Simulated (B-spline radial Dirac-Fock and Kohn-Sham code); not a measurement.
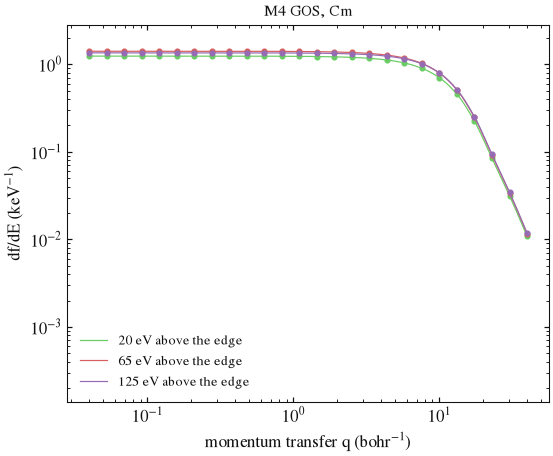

**Figure.** The generalised oscillator strength of one subshell against momentum transfer, at the energies in the key. It refers to neutral curium, M4 (3d3/2) edge at 4224.0 eV. The calculation used first Born approximation, a Dirac–Hartree–Slater potential with a Latter tail, continuum alone (no white lines) (a radial B-spline solver).

Summarise the result.

At 125 eV above the edge the optical limit (small q) is 1.35 keV⁻¹; the strength is flat at small q (the dipole region) and has dropped to half near q ≈ 11 bohr⁻¹. At 20 eV above the edge the optical limit is 1.24 keV⁻¹.
